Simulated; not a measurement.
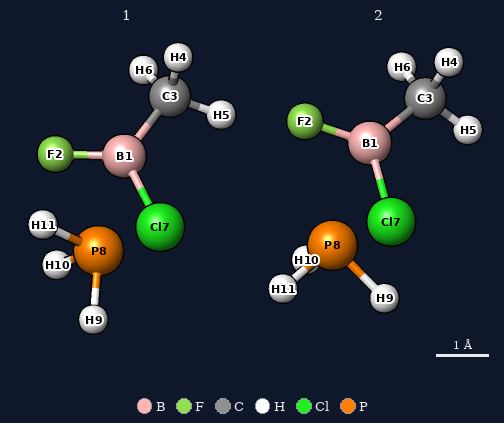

Two geometries of CH6BClFP, drawn at one scale. One is the start of a relaxation, the other its converged end. Style: ball-and-stick. Shown from a free direction.

The calculation used RKS B3LYP-D4/def2-SVP. Set-up: no spin polarisation; force threshold 0.03 eV/Å; at most 50 steps.

> Which of the two is the end point?

Structure 2 is the relaxed one. The run prepares an end point of a later path (reaction) calculation, from a guessed geometry. The atom that moves furthest after the best rigid fit is H11 (1.25 Å). By element the largest moves are H 1.25 Å, F 0.72 Å, Cl 0.42 Å, P 0.38 Å, B 0.31 Å, C 0.08 Å. Among the contacts that change: B1–Cl7 1.774 → 1.781 Å, P8–H11 1.423 → 1.427 Å. After 24 accepted moves (26 points after the start) the energy has fallen by 14.0 kJ/mol. The largest force component goes from 0.38 to 0.014 eV/Å. The line search rejected the trial steps at points 2, 12 of the run. The forces were under the threshold at step 13, but the run went on from there.

Cost: the B3LYP-D4/def2-SVP relaxation behind this (11 atoms in its input) took 54 s on 4 threads of Arm Neoverse V1, with a peak memory of 0.25 GiB. The command was `dft run input.yaml --threads 4 --pin off --max-ram 5120MiB --backend cpu --events-out ev --progress --plain --runs-dir out`. The host was shared, and the program was a development build.
